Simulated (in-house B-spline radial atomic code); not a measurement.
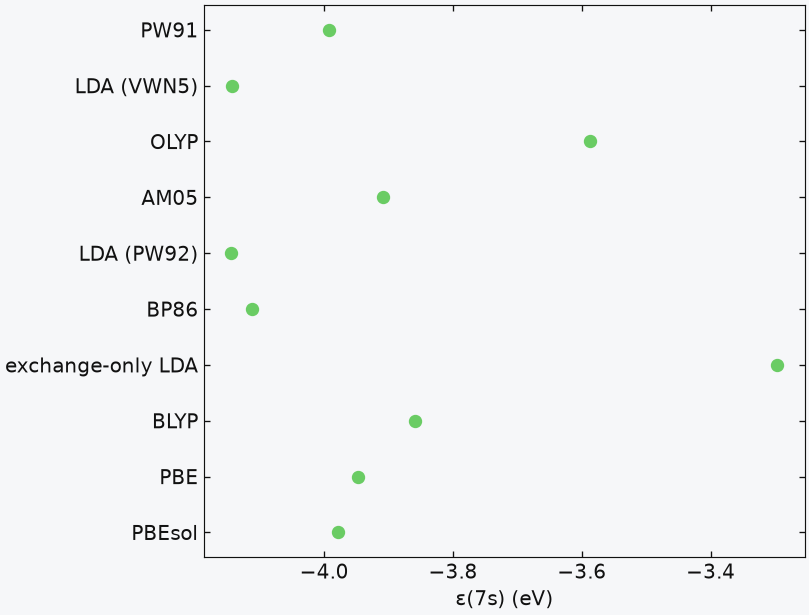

Atomic berkelium (Bk); electrons: [Rn] 5f9 7s2 (open shells shared over both j by 2j + 1). All runs are Dirac and spherical, computed with an in-house B-spline radial code. The plot shows the eigenvalue (eV) of the 7s orbital by 10 methods.

> Rank the methods.

The deepest is LDA (PW92) (−4.14) and the shallowest exchange-only LDA (−3.30), a spread of 0.847 eV. In order (eV): LDA (PW92) (−4.14), LDA (VWN5) (−4.14), BP86 (−4.11), PW91 (−3.99), PBEsol (−3.98), PBE (−3.95), AM05 (−3.91), BLYP (−3.86), OLYP (−3.59), exchange-only LDA (−3.30).

Time and hardware: 10 timed runs behind this took 3.6 to 4.2 s of wall time each (median 4 s), on one thread (processor not recorded).
